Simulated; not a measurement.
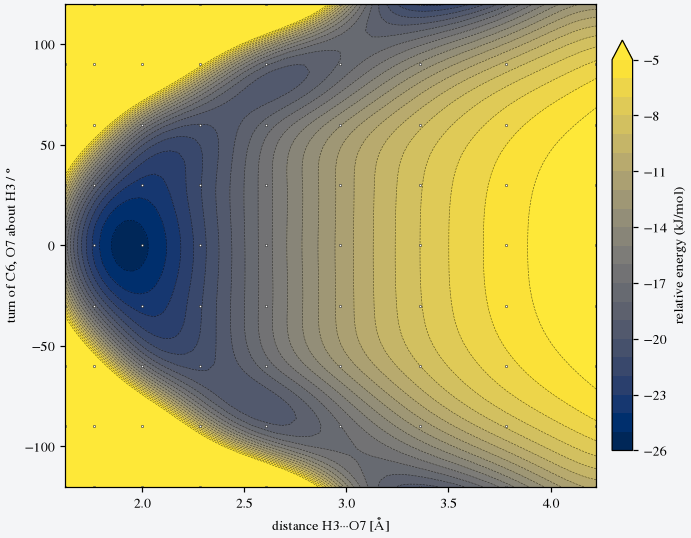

Energy landscape of the pair H₄N···CO, charge +1. The turn is about an axis along (−0.78, 0.63, −0.03) in the frame of the relaxed pair, normal to the line between the partners. First axis: distance H3···O7. Second axis: turn of C6, O7 about H3. The grid has 9 × 9 points. Points are written as (first, second). Energies: kJ/mol, counted from the ion and the molecule far apart, frozen as in the relaxed pair, each in its own basis (no counterpoise correction). The calculation used an electronic-structure code, RKS wB97X-V/def2-SVPD.

Drawn: filled contours, dots at the grid points, one colour for all values above the top of the scale. Between grid points the surface is interpolated. 

Describe this landscape.

The lowest grid point is at (1.997 Å, 0°), −25 kJ/mol from the ion and the molecule far apart, frozen as in the relaxed pair, each in its own basis (no counterpoise correction). The energy also falls towards the edge at (3.361 Å, 120°) (3.0 kJ/mol above the lowest) and (3.361 Å, −120°) (6 kJ/mol above the lowest), where a further well may lie outside the range. The highest grid point, (1.623 Å, 120°), lies 1649 kJ/mol above the lowest.

Grid values (kJ/mol):

```csv
"turn of C6, O7 about H3 ↓, distance H3···O7 →",1.623,1.765,1.997,2.282,2.608,2.970,3.361,3.780,4.223
120,1623,1219,668,261,59,−10,−22,−18,−13
90,215,125,40,−3,−18,−18,−14,−10,−7
60,28,3,−15,−20,−18,−13,−9,−6,−5
30,−8,−19,−23,−21,−16,−12,−8,−6,−4
0,−16,−23,−25,−22,−16,−12,−8,−5,−4
−30,−8,−19,−23,−21,−16,−12,−8,−6,−4
−60,26,1,−16,−20,−17,−13,−9,−6,−5
−90,177,98,26,−9,−19,−17,−13,−9,−6
−120,1156,819,428,161,32,−12,−19,−16,−11
```

The input of one point:

```yaml
crystal:
  periodic: [false, false, false]
  atoms:
    - { symbol: "N", position_ang: [0.024398, -0.01133, -1.009665] }
    - { symbol: H, position_ang: [-0.843537, 0.395269, -1.380553] }
    - { symbol: H, position_ang: [-0.000259, 0.000168, 0.024559] }
    - { symbol: H, position_ang: [0.826268, 0.538647, -1.342412] }
    - { symbol: H, position_ang: [0.115117, -0.979424, -1.342464] }
    - { symbol: C, position_ang: [-0.076348, 0.035406, 3.158613] }
    - { symbol: O, position_ang: [-0.048774, 0.022615, 2.020844] }
total_charge: 1
basis:
  gaussian: { orbitals: def2-SVPD }
hamiltonian:
  xc: { name: wB97X-V }
output:
  forces: true
```

Time for the 81 points that were run: 7.9 min on 1 thread of Arm Neoverse V2 (shared host).
